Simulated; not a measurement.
## Molecular dynamics, with input and output: B2NH5O (part 1 of 5)

- system: B2NH5O
- method: RKS B3LYP/def2-mTZVP

It belongs to a series of runs on one base structure; here: dynamics from the highest image of the converged band.

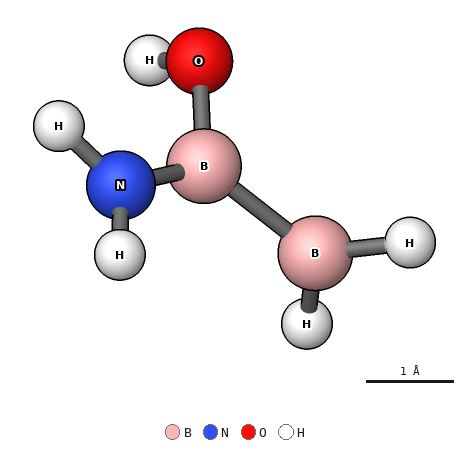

Figure 1. The structure as given in the input (ball-and-stick view, seen at a tilt).

Key numbers:

- outcome: finished
- mean temperature over the second half: 196 K
- trajectory: 200 steps, 100 fs
- ensemble: nve
- temperature in the input: 100.0 K
- time step: 0.5 fs
- potential energy (last step): −4974.1672 eV
- mean-field energy (last step): −4974.1672 eV
- largest force (length of the vector) (last step): 0.762 eV/Å
- hardware: 2 threads of Intel Xeon (Granite Rapids), 16 GiB of memory available, shared host
- wall time: 2.8 min (CPU time 5.4 min)
- peak memory: 0.22 GiB

Notes:

So short a trajectory is not equilibrated.

The input:
```yaml
crystal:
  periodic: [false, false, false]
  atoms:
    - { symbol: B, position_ang: [0.199348, 1.332025, -0.670411] }
    - { symbol: B, position_ang: [0.008086, -0.087828, 0.220331] }
    - { symbol: "N", position_ang: [0.359867, -1.389209, -0.163072] }
    - { symbol: O, position_ang: [-0.532872, 0.109833, 1.510281] }
    - { symbol: H, position_ang: [1.16211, 2.030229, -0.564191] }
    - { symbol: H, position_ang: [-0.669877, 1.762171, -1.369377] }
    - { symbol: H, position_ang: [0.80634, -1.626051, -1.03611] }
    - { symbol: H, position_ang: [0.242293, -2.179182, 0.458491] }
    - { symbol: H, position_ang: [-1.486694, 0.00171, 1.596957] }
basis:
  gaussian: { orbitals: def2-mTZVP }
hamiltonian:
  xc: b3lyp
md:
  timestep: 0.5
  n_steps: 200
  ensemble: nve
  temperature: 100.0
  initial_velocities: maxwell_boltzmann
  seed: 6286
```

Command:
```bash
dft run input.yaml --threads 2 --pin off --max-ram 3072MiB --backend cpu --events-out ev --progress --plain --runs-dir out
```

The program's output:
```
Engine: dft, x86_64-unknown-linux-gnu
Functional definition: B3LYP
  parameter a0 = 0.2
  parameter ax = 0.72
  parameter ac = 0.81
  exchange = (1 - a0 - ax)*slater_x + ax*b88_x + a0*exact_x
  correlation = (1 - ac)*vwn_rpa_c + ac*lyp_c
858 factors; their error is unknown
mean field evaluation 1: about -4963.6646 eV, gradient 7.7e1 eV
mean field evaluation 2: about -4945.1148 eV, gradient 1.2e2 eV
mean field evaluation 4: about -4974.0697 eV, gradient 8.9e0 eV
mean field evaluation 8: about -4974.2150 eV, gradient 2.9e-1 eV
mean field evaluation 16: about -4974.2028 eV, gradient 1.3e-4 eV
mean field -4974.20283306 eV, -182.7985824792 hartree, gradient 1.9e-5 eV, S^2 0.000000; 0 other end points of the search recorded, 0 dependent functions left out
the calculation of the forces begins
reference -4974.20309147 eV, -182.7985919757 hartree; 15, 15 occupied and 81, 81 virtual orbitals, 858 factors
md step     0: t =     0.00 fs  T =   100.0 K  F+E_penalty+E_count = -4974.20283306 eV  E_kin = 0.090482 eV  conserved = -4974.11235106 eV  (29 SCF iters)
these checks for a lower state are left out or cut short: starts, cluster_reference, orbital_swaps, neighbouring_geometries, increment
858 factors; their error is unknown
mean field -4974.20178342 eV, -182.7985439055 hartree, gradient 1.8e-5 eV, S^2 0.000000; 0 other end points of the search recorded, 0 dependent functions left out
the calculation of the forces begins
reference -4974.20204160 eV, -182.7985533934 hartree; 15, 15 occupied and 81, 81 virtual orbitals, 858 factors
md step     1: t =     0.50 fs  T =    98.9 K  F+E_penalty+E_count = -4974.20178342 eV  E_kin = 0.089450 eV  conserved = -4974.11233370 eV  (32 SCF iters)
[... from here on the SCF iterations and repeated set-up lines of each step are left out, up to the last step ...]
md step     2: t =     1.00 fs  T =    95.6 K  F+E_penalty+E_count = -4974.19883262 eV  E_kin = 0.086543 eV  conserved = -4974.11228927 eV  (32 SCF iters)
md step     3: t =     1.50 fs  T =    91.1 K  F+E_penalty+E_count = -4974.19466660 eV  E_kin = 0.082430 eV  conserved = -4974.11223671 eV  (32 SCF iters)
md step     4: t =     2.00 fs  T =    86.1 K  F+E_penalty+E_count = -4974.19009585 eV  E_kin = 0.077897 eV  conserved = -4974.11219902 eV  (32 SCF iters)
md step     5: t =     2.50 fs  T =    81.2 K  F+E_penalty+E_count = -4974.18570354 eV  E_kin = 0.073513 eV  conserved = -4974.11219043 eV  (32 SCF iters)
md step     6: t =     3.00 fs  T =    76.7 K  F+E_penalty+E_count = -4974.18162763 eV  E_kin = 0.069419 eV  conserved = -4974.11220863 eV  (32 SCF iters)
md step     7: t =     3.50 fs  T =    72.2 K  F+E_penalty+E_count = -4974.17759612 eV  E_kin = 0.065359 eV  conserved = -4974.11223679 eV  (32 SCF iters)
md step     8: t =     4.00 fs  T =    67.3 K  F+E_penalty+E_count = -4974.17318099 eV  E_kin = 0.060926 eV  conserved = -4974.11225470 eV  (31 SCF iters)
md step     9: t =     4.50 fs  T =    61.7 K  F+E_penalty+E_count = -4974.16810840 eV  E_kin = 0.055858 eV  conserved = -4974.11224992 eV  (32 SCF iters)
md step    10: t =     5.00 fs  T =    55.5 K  F+E_penalty+E_count = -4974.16245315 eV  E_kin = 0.050230 eV  conserved = -4974.11222300 eV  (31 SCF iters)
md step    11: t =     5.50 fs  T =    49.1 K  F+E_penalty+E_count = -4974.15663356 eV  E_kin = 0.044448 eV  conserved = -4974.11218531 eV  (32 SCF iters)
md step    12: t =     6.00 fs  T =    43.2 K  F+E_penalty+E_count = -4974.15123689 eV  E_kin = 0.039084 eV  conserved = -4974.11215248 eV  (32 SCF iters)
md step    13: t =     6.50 fs  T =    38.3 K  F+E_penalty+E_count = -4974.14677636 eV  E_kin = 0.034639 eV  conserved = -4974.11213711 eV  (31 SCF iters)
md step    14: t =     7.00 fs  T =    34.6 K  F+E_penalty+E_count = -4974.14349356 eV  E_kin = 0.031350 eV  conserved = -4974.11214372 eV  (31 SCF iters)
md step    15: t =     7.50 fs  T =    32.2 K  F+E_penalty+E_count = -4974.14128872 eV  E_kin = 0.029122 eV  conserved = -4974.11216684 eV  (31 SCF iters)
md step    16: t =     8.00 fs  T =    30.5 K  F+E_penalty+E_count = -4974.13980736 eV  E_kin = 0.027614 eV  conserved = -4974.11219319 eV  (31 SCF iters)
md step    17: t =     8.50 fs  T =    29.2 K  F+E_penalty+E_count = -4974.13864819 eV  E_kin = 0.026441 eV  conserved = -4974.11220754 eV  (31 SCF iters)
md step    18: t =     9.00 fs  T =    28.1 K  F+E_penalty+E_count = -4974.13759844 eV  E_kin = 0.025398 eV  conserved = -4974.11220064 eV  (30 SCF iters)
md step    19: t =     9.50 fs  T =    27.2 K  F+E_penalty+E_count = -4974.13677267 eV  E_kin = 0.024597 eV  conserved = -4974.11217557 eV  (31 SCF iters)
md step    20: t =    10.00 fs  T =    27.0 K  F+E_penalty+E_count = -4974.13656069 eV  E_kin = 0.024413 eV  conserved = -4974.11214777 eV  (33 SCF iters)
md step    21: t =    10.50 fs  T =    27.9 K  F+E_penalty+E_count = -4974.13738882 eV  E_kin = 0.025252 eV  conserved = -4974.11213682 eV  (33 SCF iters)
md step    22: t =    11.00 fs  T =    30.1 K  F+E_penalty+E_count = -4974.13942101 eV  E_kin = 0.027267 eV  conserved = -4974.11215424 eV  (33 SCF iters)
md step    23: t =    11.50 fs  T =    33.4 K  F+E_penalty+E_count = -4974.14238457 eV  E_kin = 0.030189 eV  conserved = -4974.11219562 eV  (32 SCF iters)
md step    24: t =    12.00 fs  T =    36.9 K  F+E_penalty+E_count = -4974.14563827 eV  E_kin = 0.033395 eV  conserved = -4974.11224293 eV  (31 SCF iters)
md step    25: t =    12.50 fs  T =    40.0 K  F+E_penalty+E_count = -4974.14844748 eV  E_kin = 0.036172 eV  conserved = -4974.11227527 eV  (31 SCF iters)
md step    26: t =    13.00 fs  T =    42.0 K  F+E_penalty+E_count = -4974.15030595 eV  E_kin = 0.038026 eV  conserved = -4974.11228015 eV  (31 SCF iters)
md step    27: t =    13.50 fs  T =    43.0 K  F+E_penalty+E_count = -4974.15113317 eV  E_kin = 0.038875 eV  conserved = -4974.11225825 eV  (32 SCF iters)
md step    28: t =    14.00 fs  T =    43.2 K  F+E_penalty+E_count = -4974.15126664 eV  E_kin = 0.039045 eV  conserved = -4974.11222163 eV  (32 SCF iters)
md step    29: t =    14.50 fs  T =    43.2 K  F+E_penalty+E_count = -4974.15127750 eV  E_kin = 0.039091 eV  conserved = -4974.11218689 eV  (31 SCF iters)
md step    30: t =    15.00 fs  T =    43.7 K  F+E_penalty+E_count = -4974.15170953 eV  E_kin = 0.039541 eV  conserved = -4974.11216844 eV  (31 SCF iters)
md step    31: t =    15.50 fs  T =    45.0 K  F+E_penalty+E_count = -4974.15285235 eV  E_kin = 0.040679 eV  conserved = -4974.11217310 eV  (31 SCF iters)
md step    32: t =    16.00 fs  T =    46.9 K  F+E_penalty+E_count = -4974.15463378 eV  E_kin = 0.042436 eV  conserved = -4974.11219788 eV  (31 SCF iters)
md step    33: t =    16.50 fs  T =    49.1 K  F+E_penalty+E_count = -4974.15666750 eV  E_kin = 0.044436 eV  conserved = -4974.11223117 eV  (31 SCF iters)
md step    34: t =    17.00 fs  T =    51.0 K  F+E_penalty+E_count = -4974.15843539 eV  E_kin = 0.046178 eV  conserved = -4974.11225755 eV  (32 SCF iters)
md step    35: t =    17.50 fs  T =    52.2 K  F+E_penalty+E_count = -4974.15952714 eV  E_kin = 0.047262 eV  conserved = -4974.11226503 eV  (32 SCF iters)
md step    36: t =    18.00 fs  T =    52.6 K  F+E_penalty+E_count = -4974.15982493 eV  E_kin = 0.047573 eV  conserved = -4974.11225145 eV  (32 SCF iters)
md step    37: t =    18.50 fs  T =    52.3 K  F+E_penalty+E_count = -4974.15953499 eV  E_kin = 0.047309 eV  conserved = -4974.11222622 eV  (29 SCF iters)
md step    38: t =    19.00 fs  T =    51.8 K  F+E_penalty+E_count = -4974.15904266 eV  E_kin = 0.046838 eV  conserved = -4974.11220503 eV  (32 SCF iters)
md step    39: t =    19.50 fs  T =    51.4 K  F+E_penalty+E_count = -4974.15867294 eV  E_kin = 0.046473 eV  conserved = -4974.11220010 eV  (32 SCF iters)
md step    40: t =    20.00 fs  T =    51.2 K  F+E_penalty+E_count = -4974.15850390 eV  E_kin = 0.046291 eV  conserved = -4974.11221268 eV  (31 SCF iters)
md step    41: t =    20.50 fs  T =    51.0 K  F+E_penalty+E_count = -4974.15834644 eV  E_kin = 0.046114 eV  conserved = -4974.11223287 eV  (32 SCF iters)
md step    42: t =    21.00 fs  T =    50.4 K  F+E_penalty+E_count = -4974.15789240 eV  E_kin = 0.045646 eV  conserved = -4974.11224682 eV  (32 SCF iters)
md step    43: t =    21.50 fs  T =    49.4 K  F+E_penalty+E_count = -4974.15692523 eV  E_kin = 0.044680 eV  conserved = -4974.11224526 eV  (33 SCF iters)
md step    44: t =    22.00 fs  T =    47.8 K  F+E_penalty+E_count = -4974.15546436 eV  E_kin = 0.043236 eV  conserved = -4974.11222812 eV  (32 SCF iters)
md step    45: t =    22.50 fs  T =    45.9 K  F+E_penalty+E_count = -4974.15377119 eV  E_kin = 0.041568 eV  conserved = -4974.11220308 eV  (33 SCF iters)
md step    46: t =    23.00 fs  T =    44.3 K  F+E_penalty+E_count = -4974.15223090 eV  E_kin = 0.040049 eV  conserved = -4974.11218144 eV  (32 SCF iters)
md step    47: t =    23.50 fs  T =    43.1 K  F+E_penalty+E_count = -4974.15117703 eV  E_kin = 0.039004 eV  conserved = -4974.11217287 eV  (33 SCF iters)
md step    48: t =    24.00 fs  T =    42.6 K  F+E_penalty+E_count = -4974.15073979 eV  E_kin = 0.038558 eV  conserved = -4974.11218159 eV  (32 SCF iters)
md step    49: t =    24.50 fs  T =    42.6 K  F+E_penalty+E_count = -4974.15078053 eV  E_kin = 0.038576 eV  conserved = -4974.11220450 eV  (32 SCF iters)
md step    50: t =    25.00 fs  T =    42.8 K  F+E_penalty+E_count = -4974.15094154 eV  E_kin = 0.038710 eV  conserved = -4974.11223182 eV  (32 SCF iters)
md step    51: t =    25.50 fs  T =    42.6 K  F+E_penalty+E_count = -4974.15079997 eV  E_kin = 0.038550 eV  conserved = -4974.11225045 eV  (32 SCF iters)
md step    52: t =    26.00 fs  T =    41.8 K  F+E_penalty+E_count = -4974.15007159 eV  E_kin = 0.037822 eV  conserved = -4974.11224971 eV  (31 SCF iters)
md step    53: t =    26.50 fs  T =    40.4 K  F+E_penalty+E_count = -4974.14877504 eV  E_kin = 0.036548 eV  conserved = -4974.11222703 eV  (31 SCF iters)
md step    54: t =    27.00 fs  T =    38.8 K  F+E_penalty+E_count = -4974.14726695 eV  E_kin = 0.035076 eV  conserved = -4974.11219099 eV  (32 SCF iters)
md step    55: t =    27.50 fs  T =    37.5 K  F+E_penalty+E_count = -4974.14610684 eV  E_kin = 0.033949 eV  conserved = -4974.11215806 eV  (32 SCF iters)
md step    56: t =    28.00 fs  T =    37.2 K  F+E_penalty+E_count = -4974.14580379 eV  E_kin = 0.033660 eV  conserved = -4974.11214394 eV  (30 SCF iters)
md step    57: t =    28.50 fs  T =    38.0 K  F+E_penalty+E_count = -4974.14657740 eV  E_kin = 0.034423 eV  conserved = -4974.11215454 eV  (32 SCF iters)
md step    58: t =    29.00 fs  T =    39.9 K  F+E_penalty+E_count = -4974.14826856 eV  E_kin = 0.036086 eV  conserved = -4974.11218284 eV  (32 SCF iters)
md step    59: t =    29.50 fs  T =    42.3 K  F+E_penalty+E_count = -4974.15044576 eV  E_kin = 0.038232 eV  conserved = -4974.11221388 eV  (32 SCF iters)
md step    60: t =    30.00 fs  T =    44.6 K  F+E_penalty+E_count = -4974.15263356 eV  E_kin = 0.040400 eV  conserved = -4974.11223366 eV  (32 SCF iters)
md step    61: t =    30.50 fs  T =    46.7 K  F+E_penalty+E_count = -4974.15452837 eV  E_kin = 0.042292 eV  conserved = -4974.11223604 eV  (32 SCF iters)
md step    62: t =    31.00 fs  T =    48.5 K  F+E_penalty+E_count = -4974.15609589 eV  E_kin = 0.043872 eV  conserved = -4974.11222397 eV  (32 SCF iters)
md step    63: t =    31.50 fs  T =    50.1 K  F+E_penalty+E_count = -4974.15752656 eV  E_kin = 0.045320 eV  conserved = -4974.11220645 eV  (31 SCF iters)
md step    64: t =    32.00 fs  T =    51.8 K  F+E_penalty+E_count = -4974.15909474 eV  E_kin = 0.046901 eV  conserved = -4974.11219367 eV  (31 SCF iters)
md step    65: t =    32.50 fs  T =    53.9 K  F+E_penalty+E_count = -4974.16099753 eV  E_kin = 0.048805 eV  conserved = -4974.11219283 eV  (32 SCF iters)
md step    66: t =    33.00 fs  T =    56.4 K  F+E_penalty+E_count = -4974.16324195 eV  E_kin = 0.051037 eV  conserved = -4974.11220524 eV  (32 SCF iters)
md step    67: t =    33.50 fs  T =    59.0 K  F+E_penalty+E_count = -4974.16562515 eV  E_kin = 0.053399 eV  conserved = -4974.11222570 eV  (32 SCF iters)
md step    68: t =    34.00 fs  T =    61.4 K  F+E_penalty+E_count = -4974.16781772 eV  E_kin = 0.055573 eV  conserved = -4974.11224431 eV  (32 SCF iters)
md step    69: t =    34.50 fs  T =    63.3 K  F+E_penalty+E_count = -4974.16952003 eV  E_kin = 0.057269 eV  conserved = -4974.11225085 eV  (32 SCF iters)
md step    70: t =    35.00 fs  T =    64.5 K  F+E_penalty+E_count = -4974.17062071 eV  E_kin = 0.058380 eV  conserved = -4974.11224066 eV  (31 SCF iters)
md step    71: t =    35.50 fs  T =    65.3 K  F+E_penalty+E_count = -4974.17126655 eV  E_kin = 0.059048 eV  conserved = -4974.11221898 eV  (32 SCF iters)
md step    72: t =    36.00 fs  T =    65.8 K  F+E_penalty+E_count = -4974.17178109 eV  E_kin = 0.059582 eV  conserved = -4974.11219933 eV  (32 SCF iters)
md step    73: t =    36.50 fs  T =    66.6 K  F+E_penalty+E_count = -4974.17245561 eV  E_kin = 0.060259 eV  conserved = -4974.11219637 eV  (32 SCF iters)
md step    74: t =    37.00 fs  T =    67.5 K  F+E_penalty+E_count = -4974.17332909 eV  E_kin = 0.061114 eV  conserved = -4974.11221553 eV  (31 SCF iters)
md step    75: t =    37.50 fs  T =    68.4 K  F+E_penalty+E_count = -4974.17410728 eV  E_kin = 0.061859 eV  conserved = -4974.11224853 eV  (29 SCF iters)
md step    76: t =    38.00 fs  T =    68.5 K  F+E_penalty+E_count = -4974.17428928 eV  E_kin = 0.062012 eV  conserved = -4974.11227773 eV  (32 SCF iters)
md step    77: t =    38.50 fs  T =    67.6 K  F+E_penalty+E_count = -4974.17343327 eV  E_kin = 0.061146 eV  conserved = -4974.11228711 eV  (32 SCF iters)
md step    78: t =    39.00 fs  T =    65.4 K  F+E_penalty+E_count = -4974.17140182 eV  E_kin = 0.059131 eV  conserved = -4974.11227092 eV  (32 SCF iters)
md step    79: t =    39.50 fs  T =    62.1 K  F+E_penalty+E_count = -4974.16845182 eV  E_kin = 0.056216 eV  conserved = -4974.11223568 eV  (32 SCF iters)
md step    80: t =    40.00 fs  T =    58.5 K  F+E_penalty+E_count = -4974.16513580 eV  E_kin = 0.052940 eV  conserved = -4974.11219571 eV  (32 SCF iters)
md step    81: t =    40.50 fs  T =    55.2 K  F+E_penalty+E_count = -4974.16208083 eV  E_kin = 0.049915 eV  conserved = -4974.11216583 eV  (32 SCF iters)
md step    82: t =    41.00 fs  T =    52.6 K  F+E_penalty+E_count = -4974.15975563 eV  E_kin = 0.047600 eV  conserved = -4974.11215561 eV  (32 SCF iters)
md step    83: t =    41.50 fs  T =    51.0 K  F+E_penalty+E_count = -4974.15832115 eV  E_kin = 0.046155 eV  conserved = -4974.11216580 eV  (32 SCF iters)
md step    84: t =    42.00 fs  T =    50.2 K  F+E_penalty+E_count = -4974.15761874 eV  E_kin = 0.045430 eV  conserved = -4974.11218849 eV  (32 SCF iters)
md step    85: t =    42.50 fs  T =    49.8 K  F+E_penalty+E_count = -4974.15729540 eV  E_kin = 0.045085 eV  conserved = -4974.11221004 eV  (32 SCF iters)
md step    86: t =    43.00 fs  T =    49.5 K  F+E_penalty+E_count = -4974.15701598 eV  E_kin = 0.044799 eV  conserved = -4974.11221722 eV  (32 SCF iters)
md step    87: t =    43.50 fs  T =    49.1 K  F+E_penalty+E_count = -4974.15666702 eV  E_kin = 0.044463 eV  conserved = -4974.11220423 eV  (32 SCF iters)
md step    88: t =    44.00 fs  T =    48.9 K  F+E_penalty+E_count = -4974.15644372 eV  E_kin = 0.044267 eV  conserved = -4974.11217709 eV  (31 SCF iters)
md step    89: t =    44.50 fs  T =    49.3 K  F+E_penalty+E_count = -4974.15675480 eV  E_kin = 0.044603 eV  conserved = -4974.11215167 eV  (32 SCF iters)
md step    90: t =    45.00 fs  T =    50.7 K  F+E_penalty+E_count = -4974.15798108 eV  E_kin = 0.045837 eV  conserved = -4974.11214441 eV  (32 SCF iters)
md step    91: t =    45.50 fs  T =    53.1 K  F+E_penalty+E_count = -4974.16022955 eV  E_kin = 0.048068 eV  conserved = -4974.11216114 eV  (32 SCF iters)
md step    92: t =    46.00 fs  T =    56.4 K  F+E_penalty+E_count = -4974.16324868 eV  E_kin = 0.051056 eV  conserved = -4974.11219275 eV  (31 SCF iters)
md step    93: t =    46.50 fs  T =    60.1 K  F+E_penalty+E_count = -4974.16656890 eV  E_kin = 0.054348 eV  conserved = -4974.11222106 eV  (32 SCF iters)
md step    94: t =    47.00 fs  T =    63.6 K  F+E_penalty+E_count = -4974.16977874 eV  E_kin = 0.057548 eV  conserved = -4974.11223075 eV  (29 SCF iters)
md step    95: t =    47.50 fs  T =    66.9 K  F+E_penalty+E_count = -4974.17275844 eV  E_kin = 0.060540 eV  conserved = -4974.11221822 eV  (32 SCF iters)
md step    96: t =    48.00 fs  T =    70.2 K  F+E_penalty+E_count = -4974.17573492 eV  E_kin = 0.063542 eV  conserved = -4974.11219244 eV  (32 SCF iters)
md step    97: t =    48.50 fs  T =    74.0 K  F+E_penalty+E_count = -4974.17914213 eV  E_kin = 0.066973 eV  conserved = -4974.11216890 eV  (32 SCF iters)
md step    98: t =    49.00 fs  T =    78.7 K  F+E_penalty+E_count = -4974.18337750 eV  E_kin = 0.071216 eV  conserved = -4974.11216142 eV  (32 SCF iters)
md step    99: t =    49.50 fs  T =    84.4 K  F+E_penalty+E_count = -4974.18858112 eV  E_kin = 0.076405 eV  conserved = -4974.11217617 eV  (32 SCF iters)
md step   100: t =    50.00 fs  T =    91.0 K  F+E_penalty+E_count = -4974.19453403 eV  E_kin = 0.082325 eV  conserved = -4974.11220946 eV  (32 SCF iters)
md step   101: t =    50.50 fs  T =    97.8 K  F+E_penalty+E_count = -4974.20071246 eV  E_kin = 0.088463 eV  conserved = -4974.11224936 eV  (32 SCF iters)
md step   102: t =    51.00 fs  T =   104.1 K  F+E_penalty+E_count = -4974.20647331 eV  E_kin = 0.094193 eV  conserved = -4974.11228044 eV  (32 SCF iters)
md step   103: t =    51.50 fs  T =   109.4 K  F+E_penalty+E_count = -4974.21129800 eV  E_kin = 0.099008 eV  conserved = -4974.11228990 eV  (32 SCF iters)
md step   104: t =    52.00 fs  T =   113.5 K  F+E_penalty+E_count = -4974.21499534 eV  E_kin = 0.102722 eV  conserved = -4974.11227377 eV  (32 SCF iters)
md step   105: t =    52.50 fs  T =   116.6 K  F+E_penalty+E_count = -4974.21776806 eV  E_kin = 0.105528 eV  conserved = -4974.11224008 eV  (31 SCF iters)
md step   106: t =    53.00 fs  T =   119.2 K  F+E_penalty+E_count = -4974.22009681 eV  E_kin = 0.107891 eV  conserved = -4974.11220581 eV  (32 SCF iters)
md step   107: t =    53.50 fs  T =   121.9 K  F+E_penalty+E_count = -4974.22248698 eV  E_kin = 0.110298 eV  conserved = -4974.11218864 eV  (31 SCF iters)
md step   108: t =    54.00 fs  T =   124.9 K  F+E_penalty+E_count = -4974.22520746 eV  E_kin = 0.113011 eV  conserved = -4974.11219677 eV  (32 SCF iters)
md step   109: t =    54.50 fs  T =   128.1 K  F+E_penalty+E_count = -4974.22816979 eV  E_kin = 0.115945 eV  conserved = -4974.11222432 eV  (32 SCF iters)
```
